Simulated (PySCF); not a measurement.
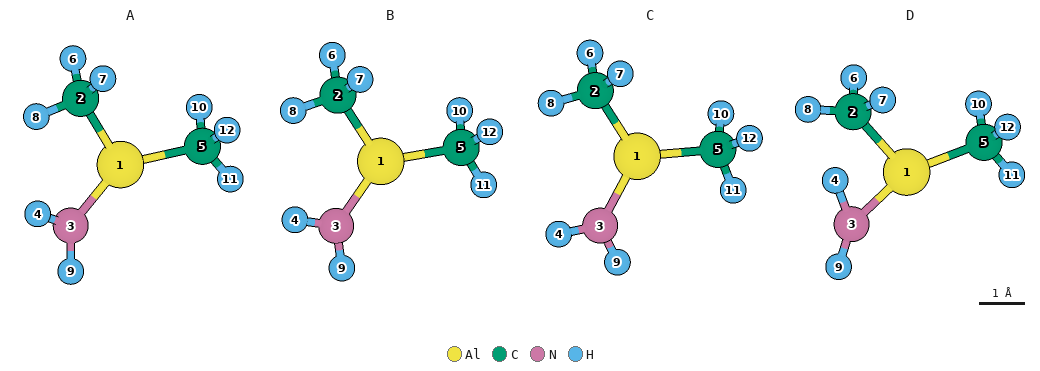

4 geometries from one relaxation of C2H8AlN (started from a transition state, displaced along its imaginary mode), in shuffled order. The picture is a ball-and-stick view, seen at a tilt.

All numbers below come from PySCF, RKS PBE0-D4/def2-TZVP, density fitting. 

Q: Put them in the order of the run, from the start to the converged end.

A: D, A, B, C. They are steps 0, 4, 9, 28, at +2.400 eV, +0.375 eV, +0.099 eV relative to the last. The energy falls by 2.400 eV in 28 geometry steps. The largest move after the best rigid fit is that of H4, 1.29 Å. By element the largest moves are H 1.29 Å, C 0.49 Å, Al 0.47 Å, N 0.21 Å. Among the contacts that change: C2–H4 1.625 → 3.401 Å, N3–H4 1.176 → 1.007 Å, Al1–C2 2.054 → 1.954 Å, Al1–N3 1.712 → 1.774 Å. Among the angles between lasting bonds that change: Al1–N3–H4 72.0° → 125.0°, N3–Al1–C5 155.7° → 118.4°, H4–N3–H9 141.2° → 110.0°.

Time and hardware: a run of the PBE0-D4/def2-TZVP calculation behind this (12 atoms in its input) took 11 min on 4 threads of Intel Xeon at 2.5 GHz. The host was shared, so the time is rough.
